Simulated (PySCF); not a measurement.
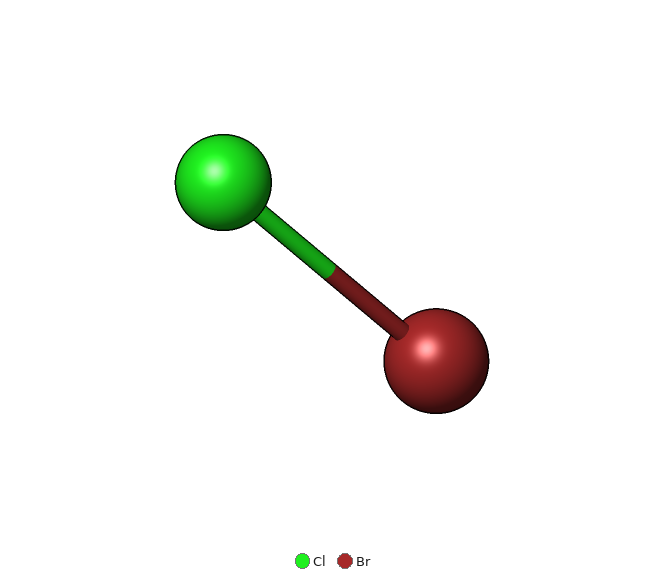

Computed geometry: GFN2-xTB optimisation. No frequency run is at hand to confirm it as a minimum. Properties computed with PBE0/def2-SVPD, gas phase (PySCF 2.14.0). Excitations: vertical, linear response.

What does the calculation give?

The species is BrCl (`ClBr`).
- dipole moment: 0.50 D
- HOMO energy (Kohn–Sham orbital): −8.49 eV
- LUMO energy (Kohn–Sham orbital): −3.63 eV
- HOMO–LUMO gap: 4.86 eV
- mean static polarisability: 36.9 bohr³
- lowest vertical singlet excitation: 3.12 eV
- its oscillator strength: 0.001
- brightest of the 8 lowest singlets: 8.74 eV
- its oscillator strength: 0.04

The geometry is semi-empirical. Around Br such bond lengths and angles can be off by a tenth of an ångström or more and by several degrees, and values that hang on the shape move with them.

The TDDFT PBE0/def2-SVPD run behind this (2 atoms in its input) took 1.8 s on one thread (processor not recorded).
